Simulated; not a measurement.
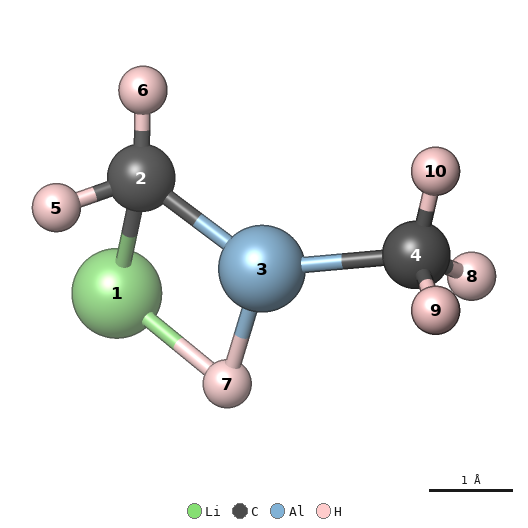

Orthographic view. Distant atoms are faded towards the background colour. Computed geometry: PBE0-D4/def2-TZVP optimisation. No frequency run is at hand to confirm it as a minimum.

Write a Z-matrix (Å, degrees) in the order of the atom numbers, with these reference atoms: 2 to 1; 3 to 2, 1; 4 to 3, 2, 1; 5 to 2, 3, 4; 6 to 2, 5, 1; 7 to 3, 2, 6; 8 to 4, 3, 7; 9 to 4, 8, 3; 10 to 4, 8, 9.

```
Li 
C    1   2.005
Al   2   1.859   1    78.7
C    3   1.954   2   138.3   1   145.2
H    2   1.105   3   121.2   4  -150.4
H    2   1.088   5   107.9   1   145.1
H    3   1.676   2   102.9   6  -167.3
H    4   1.094   3   111.6   7    46.4
H    4   1.094   8   106.9   3   121.5
H    4   1.093   8   108.2   9   115.5
```

Time and hardware: the PBE0-D4/def2-TZVP run behind this (10 atoms in its input) took 25 s of wall time on 2 threads of Arm Neoverse V2. The host was shared, and the program was a development build.
